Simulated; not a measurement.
# SnO2 monolayer (2H): modes against uniaxial strain along the armchair direction, normal to a, with the width clamped, part 2 of 3

Wanted: the shifts of the zone-centre modes of SnO2 monolayer (2H) with strain.

DFT PBE, scalar-relativistic, plane waves, PAW; PAW set soft_1.

So far. Step 3 (Bringing the structure to rest): Little changed from the start: no atom moved by 0.005 Å and no cell edge by 0.1 %.

### 4. Tight relaxation

Phonons need small forces and stress, so the relaxation is finished with tight tolerances on 12×12×1 k points.

input.yaml

```yaml
crystal:
  lattice:
    - [3.1015086663, 0.0, 0.0]
    - [-1.5507543331, 2.6859852951, 0.0]
    - [0.0, 0.0, 28.7]
  atoms:
    - { symbol: Sn, position: [0.3333333333, 0.6666666667, 0.3484320557] }
    - { symbol: O, position: [0.6666666667, 0.3333333333, 0.3912981121] }
    - { symbol: O, position: [0.6666666667, 0.3333333333, 0.3055659994] }
  periodic: [true, true, false]
kpoints:
  mp_grid: { grid: [12, 12, 1] }
hamiltonian:
  xc: pbe
  pseudopotentials: { kind: paw, paw: { folder: soft_1 } }
scf:
  occupations: { method: fixed }
output:
  forces: true
  stress: true
  eigenvalues: true
  write_density: true
  write_potential: true
  elf: true
  volumetric_format: npy
relax:
  adjacent_minimum: "off"
  f_tol: 0.001
  max_steps: 60
  cell: { stress_2d_tol: 0.002 }
```

The run is started by

```console
$ dft run input.yaml --threads 4 --pin off --max-ram 16384MiB --backend cpu --events-out ev --progress --plain --runs-dir out
```

Numbers of over 12 decimals in the logs are rounded to 6 here.

Output:

```text
[...]
Crystal: 3 atoms, lattice volume = 239.088 Å³
Basis set: ecut = 420 eV, 4631 PW (Γ), exchange–correlation on 48×48×384 points (8 copies of the dense FFT grid, shifted against one another)
Bands: 17, of which v1, the nominal top of the filled ones, is band 13 counted from 1 (12 counted from 0)
Symmetry: 12 space group operations
[...]
--- Relaxed structure (2 steps of the walk, 2 accepted, 1 SCFs on fresh bases) ---
[...]
cell:  # Å, volume = 239.0757 Å³
    - [3.101426, -2.8866840810914262e-11, 0]
    - [-1.550713, 2.685914, 0]
    - [0, 0, 28.7]
  atoms:
    - { symbol: Sn, position: [0.333333, 0.666667, 0.348432] }
    - { symbol: O, position: [0.666667, 0.333333, 0.391299] }
    - { symbol: O, position: [0.666667, 0.333333, 0.305565] }
[key lines of the parts left out:]
SCF converged after 9 iterations
Free energy (F): -7157.152818 eV
Fermi energy:    -8.451825 eV
P = ½ c Tr σ = 0.0004 N/m
```

It took 9.5 s on 4 threads of Arm Neoverse V1, shared host; peak memory 0.51 GiB; 36 s of CPU time.

Little changed from the start: no atom moved by 0.005 Å and no cell edge by 0.1 %.

This step gave:

* gap on the k-mesh: 0.6505 eV

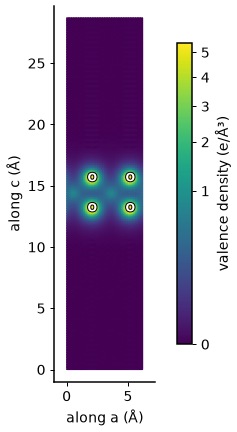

Valence density in the ac plane at fractional y = 0.333, with atoms of O within 0.2 Å of it. It is the smooth field of the valence electrons, not physical close to the nuclei. The colour scale is stretched toward low values.

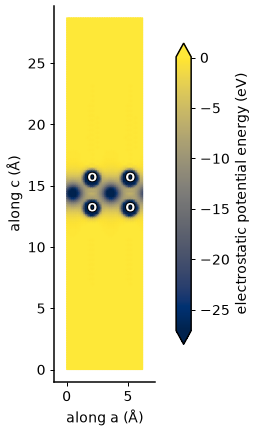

Electrostatic potential energy in the ac plane at fractional y = 0.333, with atoms of O within 0.2 Å of it. With pseudopotentials it is smooth inside the atoms' cores, unlike the true potential.

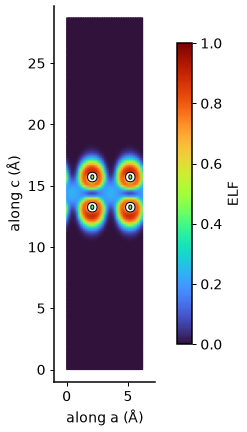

ELF in the ac plane at fractional y = 0.333, with atoms of O within 0.2 Å of it. It is the smooth field of the valence electrons, not physical close to the nuclei.

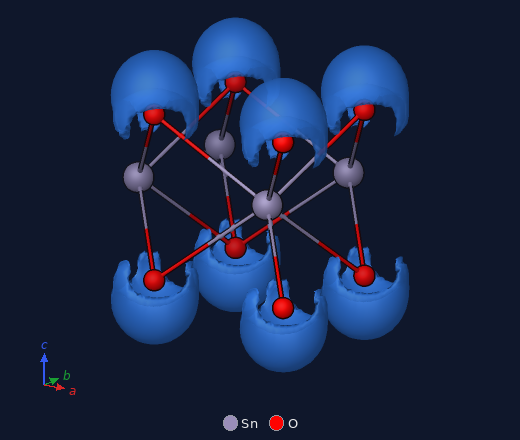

Surface of ELF = 0.81. 2×2×1 cells are drawn.

The largest force component left is 0.57 meV/Å, within the tolerances set.

### 5. Zone-centre response at rest

The force constants come from the linear response of the density to a displacement.

The modes at rest are the reference of the series.

input.yaml, the sections that differ from step 4:

```yaml
crystal:
  lattice:
    - [3.1014260212, 0.0, 0.0]
    - [-1.5507130106, 2.6859137224, 0.0]
    - [0.0, 0.0, 28.7]
  atoms:
    - { symbol: Sn, position: [0.3333333333, 0.6666666667, 0.3484320557] }
    - { symbol: O, position: [0.6666666667, 0.3333333333, 0.3912986974] }
    - { symbol: O, position: [0.6666666667, 0.3333333333, 0.3055654141] }
  periodic: [true, true, false]
output:
  eigenvalues: true
phonons:
  method: dfpt
# kpoints, hamiltonian, scf: as in step 4
# relax: removed
```

Output:

```text
Warning: crystal.symmetry: narrowed to the stabiliser of the run's FFT grids — unitary ops 12 → 6. A phonons.method: dfpt run fills in the rows of the dynamical matrix that it does not solve by its symmetry operations, which is exact only for operations that map its FFT grids onto themselves: filled in by any other, the frequencies could depend on the order in which like atoms are typed, or, by more than the grids' own error, on where the crystal sits among the grids' points. Excluded: 6 operations. The run can therefore solve more perturbations, solve them on more k-points, or both, and cost more. [rest of the remark cut]
[...]
Crystal: 3 atoms, lattice volume = 239.076 Å³
Basis set: ecut = 420 eV, 4631 PW (Γ), exchange–correlation on 48×48×384 points (8 copies of the dense FFT grid, shifted against one another)
Bands: 17, of which v1, the nominal top of the filled ones, is band 13 counted from 1 (12 counted from 0)
Symmetry: 12 space group operations
k-points: 43 of 144 (irreducible under 2 space group operations, time reversal used)
[...]
SCF iter   1: F=—  HF=-7160.094271 eV  |F-HF|=—  |Δ(HF+E_count)|=         —  Δρ=6.22e-2  dr2=1.12e1  ethr=3.10e-3  ⟨swp⟩=7.1  Hψ=4348  notcnv=0  defer=86
[...]
SCF iter  10: F=-7157.152818 eV  HF=-7157.152818 eV  |F-HF|=4.37e-11  |Δ(HF+E_count)|=  6.81e-10  Δρ=1.74e-7  dr2=2.89e-11  ethr=1.00e-12  ⟨swp⟩=21.3  Hψ=9684  notcnv=0
SCF 1 converged in 10 iterations: F = -7157.152818 eV  dr2 = 2.89e-11
  Residual-converged pass: ⟨swp⟩=1.0  Hψ=905  notcnv=0  max |occ|·‖R‖ = 7.0e-9 eV (tolerance 1.0e-8 eV)  dr2=2.89e-11  dr2_onsite=2.75e-12  max |Δocc| = 0.0e0
[...]
DFPT response loops at Γ: preconditioner auto → none (the input reference at scf.mixing.eps_inf says where Resta's filter doesn't serve); β = 0.50; Broyden in place of MSR1
SCF converged after 10 iterations
Free energy (F): -7157.152818 eV
[...]
Internal energy: -7157.152818 eV  (E = F + TS)
E sigma→0 (E₀):  -7157.152818 eV
Fermi energy:    -8.451821 eV
[...]
--- Band table (eV; the first three rows and the last of 43) ---
  k-point 0: bands = [... 9 lower, -9.8231, -9.2641, -9.2641, -9.1266, -7.8013, -2.7600, -0.3422, -0.1030]
  k-point 1: bands = [... 9 lower, -9.9164, -9.5303, -9.2761, -9.0836, -7.3850, -2.4251, -0.2197, 0.0404]
  k-point 2: bands = [... 9 lower, -10.1652, -10.1564, -9.3087, -8.9752, -6.6206, -1.6006, -0.1624, 0.2819]
  k-point 42: bands = [... 9 lower, -11.6832, -11.5108, -10.0012, -8.5221, -4.4221, -3.0666, 1.0083, 1.4317]
--- Phonons (Γ-DFPT): 6 representative perturbations + reference, on 43 of 144 k-points (Σ response iterations 27) ---
  ASR residual: 1.017e-4 → 0.000e0 eV/Å²; symmetrization residual: 1.064e-5 eV/Å²
  The last average, over the group as it would stand without the narrowing to the FFT grids, took up to 1.025e-6 eV/Å² of the zone centre's force constants
  ASR residual per site (eV/Å²): 1.02e-4 4.74e-5 5.84e-5
  Γ frequencies (cm⁻¹): -69.36 -69.36 0.00 0.00 0.00 324.90 324.90 513.36 619.65
  non-analytic LO–TO correction: not included (Born effective charges unavailable; polar crystals: no LO–TO splitting at Γ)
```

The job ended after 36 s (4 threads; peak memory 0.96 GiB).

Reading the cycles: dr2 is the Hartree energy of the density residual (eV), the measure of convergence; HF is the Harris–Foulkes estimate of the energy, which meets the free energy F at convergence.

Numbers from this step:

| Quantity | Value |
| --- | --- |
| sum-rule residual before enforcement | 1.02e-4 eV/Å² |
| point group | -6m2 |
| highest optical mode at the zone centre (no LO-TO term) | 619.6 cm⁻¹ |
| lowest optical zone-centre mode | -69.36 cm⁻¹ |

Without the LO-TO term. Patterns of degenerate modes are one choice out of their space. The modes at Γ (shares of kinetic energy by element, %) (negative means imaginary):

```csv
mode,frequency (cm⁻¹),symmetry,Sn %,O %
1,-69.4,E'',0,100
2,-69.4,E'',0,100
3,0.0,acoustic,79,21
4,0.0,acoustic,79,21
5,0.0,acoustic,79,21
6,324.9,E',21,79
7,324.9,E',21,79
8,513.4,A2'',21,79
9,619.6,A1',0,100
```

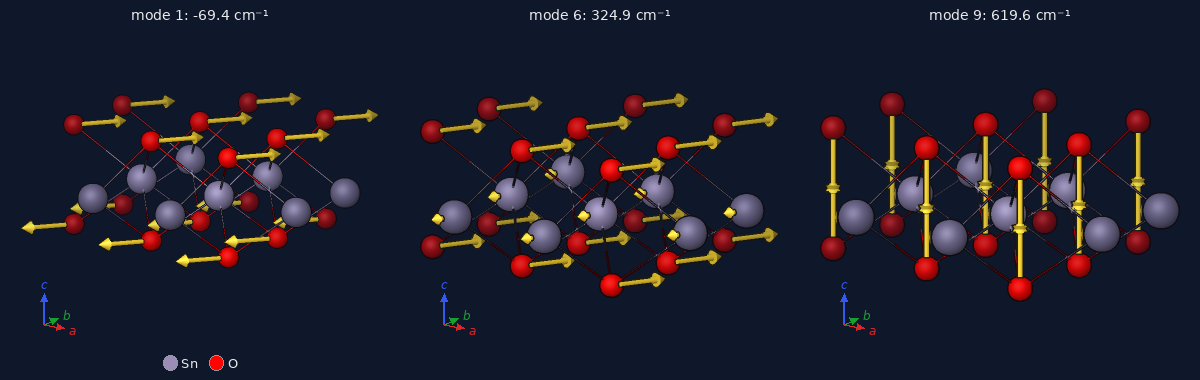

Displacement patterns of modes 1, 6 and 9 at Γ; arrows are exaggerated. 2×2×1 cells are drawn. Some periodic images of atoms are drawn too.

Before it was imposed, the acoustic sum rule was missed by 1.0e-4 eV/Å². Small misses are needed for a sound result but don't prove that mesh and cutoff are converged. The lowest optical mode is imaginary, 69.4i cm⁻¹, so the energy falls along it.

### 6. Relaxation of a member: uniaxial strain of +5 % along the armchair direction, normal to a, with the width clamped

The cell takes a uniaxial strain of +5 % along the armchair direction, normal to a, with the width clamped. The cell is held, and the atoms relax in it.

input.yaml

```yaml
crystal:
  lattice:
    - [3.1014260212, 0.0, 0.0]
    - [-1.5507130106, 2.8202094084, 0.0]
    - [0.0, 0.0, 28.7]
  atoms:
    - { symbol: Sn, position: [0.3341663637, 0.6683327274, 0.3484320557] }
    - { symbol: O, position: [0.6662501514, 0.3325003029, 0.3911488716] }
    - { symbol: O, position: [0.6662501514, 0.3325003029, 0.3057152399] }
  periodic: [true, true, false]
kpoints:
  mp_grid: { grid: [12, 12, 1] }
hamiltonian:
  xc: pbe
  pseudopotentials: { kind: paw, paw: { folder: soft_1 } }
scf:
  occupations: { method: gaussian, width: 0.02 }
output:
  forces: true
  stress: true
  eigenvalues: true
relax:
  adjacent_minimum: "off"
  f_tol: 0.001
  max_steps: 60
```

Output:

```text
[...]
--- Relaxed structure (5 steps of the walk, 5 accepted, 0 SCFs on fresh bases) ---
  F+E_penalty+E_count = -7157.06040605 eV   max|allowed force component| = 1.791e-4 eV/Å
  cell:  # Å, volume = 251.0295 Å³
    - [3.1014260212, 0.0, 0.0]
    - [-1.5507130106, 2.8202094084, 0.0]
    - [0.0, 0.0, 28.7]
  atoms:
    - { symbol: Sn, position: [0.333982, 0.667965, 0.348432] }
    - { symbol: O, position: [0.666342, 0.332684, 0.391129] }
    - { symbol: O, position: [0.666342, 0.332684, 0.305736] }
[key lines of the parts left out:]
SCF converged after 3 iterations
Free energy (F): -7157.060406 eV
Fermi energy:    -8.119395 eV
P = ½ c Tr σ = -4.3867 N/m
```

Elapsed: 23 s, on 4 threads; peak memory 0.59 GiB.

No atom moved by 0.005 Å in the relaxation.

Numbers from this step:

```yaml
gap_on_the_k_mesh: 0.3197 eV
area_per_atom: 2.916 Å²
```

The largest force component left is 0.18 meV/Å.

### 7. Modes of this member: uniaxial strain of +5 % along the armchair direction, normal to a, with the width clamped

The zone-centre modes follow for uniaxial strain of +5 % along the armchair direction, normal to a, with the width clamped.

input.yaml, the sections that differ from step 6:

```yaml
crystal:
  lattice:
    - [3.1014260212, 0.0, 0.0]
    - [-1.5507130106, 2.8202094084, 0.0]
    - [0.0, 0.0, 28.7]
  atoms:
    - { symbol: Sn, position: [0.3339824265, 0.667964853, 0.3484320557] }
    - { symbol: O, position: [0.66634212, 0.3326842401, 0.3911286071] }
    - { symbol: O, position: [0.66634212, 0.3326842401, 0.3057355043] }
  periodic: [true, true, false]
scf:
  occupations: { method: fixed }
output:
  eigenvalues: true
phonons:
  method: dfpt
# kpoints, hamiltonian: as in step 6
# relax: removed
```

Output:

```text
[...]
Crystal: 3 atoms, lattice volume = 251.029 Å³
Basis set: ecut = 420 eV, 4907 PW (Γ), exchange–correlation on 48×48×384 points (8 copies of the dense FFT grid, shifted against one another)
Bands: 17, of which v1, the nominal top of the filled ones, is band 13 counted from 1 (12 counted from 0)
Symmetry: 4 space group operations
k-points: 43 of 144 (irreducible under 2 space group operations, time reversal used)
[...]
SCF iter   1: F=—  HF=-7160.063714 eV  |F-HF|=—  |Δ(HF+E_count)|=         —  Δρ=6.08e-2  dr2=1.15e1  ethr=3.10e-3  ⟨swp⟩=7.1  Hψ=4355  notcnv=0  defer=85
[...]
SCF iter  10: F=-7157.060406 eV  HF=-7157.060406 eV  |F-HF|=2.27e-11  |Δ(HF+E_count)|=  5.80e-10  Δρ=1.19e-7  dr2=1.56e-11  ethr=1.00e-12  ⟨swp⟩=23.6  Hψ=9027  notcnv=0
SCF 1 converged in 10 iterations: F = -7157.060406 eV  dr2 = 1.56e-11
[...]
SCF converged after 10 iterations
Free energy (F): -7157.060406 eV
[...]
Internal energy: -7157.060406 eV  (E = F + TS)
E sigma→0 (E₀):  -7157.060406 eV
Fermi energy:    -8.279680 eV
[...]
--- Band table (eV; the first three rows and the last of 43) ---
  k-point 0: bands = [... 9 lower, -9.7162, -9.2966, -9.1154, -8.8553, -7.9600, -3.0912, -0.3602, -0.1178]
  k-point 1: bands = [... 9 lower, -9.7915, -9.5354, -9.1240, -8.8220, -7.5578, -2.7807, -0.2607, 0.0107]
  k-point 2: bands = [... 9 lower, -10.1051, -9.9921, -9.1469, -8.7339, -6.8089, -2.0057, -0.6541, 0.1713]
  k-point 42: bands = [... 9 lower, -11.4647, -11.2924, -9.8696, -8.3279, -4.6223, -3.4390, 0.5540, 0.8769]
[...]
ASR residual: 8.908e-5 → 0.000e0 eV/Å²; symmetrization residual: 1.281e-5 eV/Å²
[...]
ASR residual per site (eV/Å²): 8.91e-5 2.28e-5 3.05e-5
  Γ frequencies (cm⁻¹): -194.00 -119.44 0.00 0.00 0.00 275.93 306.75 477.70 612.84
[...]
```

It took 48 s on 4 threads; peak memory 0.98 GiB.

This step gave:

```yaml
sum_rule_residual_before_enforcement: 8.91e-5 eV/Å²
point_group: mm2
highest_optical_mode_at_the_zone_centre_no_lo_to_term: 612.8 cm⁻¹
lowest_optical_zone_centre_mode: -194 cm⁻¹
```

Without the LO-TO term. Patterns of degenerate modes are one choice out of their space. The modes at Γ (shares of kinetic energy by element, %) (negative means imaginary):

```csv
mode,frequency (cm⁻¹),symmetry,Sn %,O %
1,-194.0,B1,0,100
2,-119.4,A2,0,100
3,0.0,acoustic,79,21
4,0.0,acoustic,79,21
5,0.0,acoustic,79,21
6,275.9,A1,21,79
7,306.8,B2,21,79
8,477.7,B1,21,79
9,612.8,A1,0,100
```

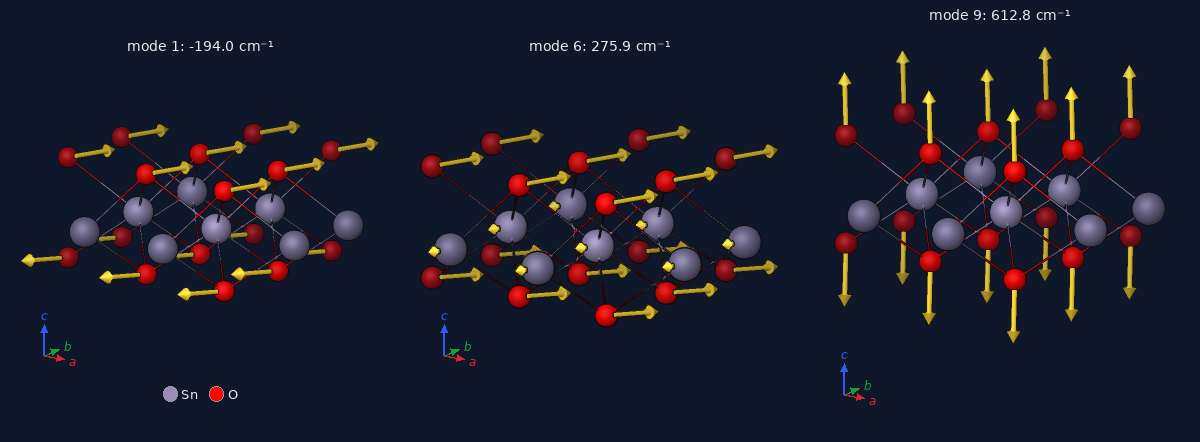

Displacement patterns of modes 1, 6 and 9 at Γ; arrows are exaggerated. 2×2×1 cells are drawn. Some periodic images of atoms are drawn too.

The lowest optical mode is imaginary, 194.0i cm⁻¹, so the energy falls along it, and the highest lies at 612.8 cm⁻¹.

### 8. Relaxation of a member: uniaxial strain of -3 % along the armchair direction, normal to a, with the width clamped

The cell takes a uniaxial strain of -3 % along the armchair direction, normal to a, with the width clamped. The cell is held, and the atoms relax in it.

input.yaml

```yaml
crystal:
  lattice:
    - [3.1014260212, 0.0, 0.0]
    - [-1.5507130106, 2.6053363107, 0.0]
    - [0.0, 0.0, 28.7]
  atoms:
    - { symbol: Sn, position: [0.3321892266, 0.6643784532, 0.3484320557] }
    - { symbol: O, position: [0.66723872, 0.33447744, 0.3914079072] }
    - { symbol: O, position: [0.66723872, 0.33447744, 0.3054562042] }
  periodic: [true, true, false]
kpoints:
  mp_grid: { grid: [12, 12, 1] }
hamiltonian:
  xc: pbe
  pseudopotentials: { kind: paw, paw: { folder: soft_1 } }
scf:
  occupations: { method: gaussian, width: 0.02 }
output:
  forces: true
  stress: true
  eigenvalues: true
relax:
  adjacent_minimum: "off"
  f_tol: 0.001
  max_steps: 60
```

Output:

```text
[...]
Crystal: 3 atoms, lattice volume = 231.903 Å³
Basis set: ecut = 420 eV, 4479 PW (Γ), exchange–correlation on 48×48×384 points (8 copies of the dense FFT grid, shifted against one another)
Bands: 17, of which v1, the nominal top of the filled ones, is band 13 counted from 1 (12 counted from 0)
Symmetry: 4 space group operations
[...]
--- Relaxed structure (5 steps of the walk, 5 accepted, 0 SCFs on fresh bases) ---
  F+E_penalty+E_count = -7157.11538042 eV   max|allowed force component| = 4.002e-4 eV/Å
  cell:  # Å, volume = 231.9034 Å³
    - [3.1014260212, 0.0, 0.0]
    - [-1.5507130106, 2.6053363107, 0.0]
    - [0.0, 0.0, 28.7]
  atoms:
    - { symbol: Sn, position: [0.331457, 0.662913, 0.3484320557] }
    - { symbol: O, position: [0.667605, 0.335210, 0.391470] }
    - { symbol: O, position: [0.667605, 0.335210, 0.305394] }
[key lines of the parts left out:]
SCF converged after 4 iterations
Free energy (F): -7157.115380 eV
Fermi energy:    -8.140901 eV
P = ½ c Tr σ = 3.3109 N/m
```

It took 23 s on 4 threads; peak memory 0.58 GiB; 91 s of CPU time.

No atom moved by 0.005 Å in the relaxation.

This step gave:

```
gap on the k-mesh : 0.8399 eV
area per atom     : 2.693 Å²
```

The largest force component left is 0.40 meV/Å.

(Part 2 of 3 ends here.)

[Logs are printed without paths, hosts, clocks, repeated set-up lines and the standing remarks that a program may print on its own settings, such as how far it seeks lower states.]

[Hosts, paths, dates, database ids (printed as entryN), source tags and the programs' standing remarks are cut or masked in the printed files.]
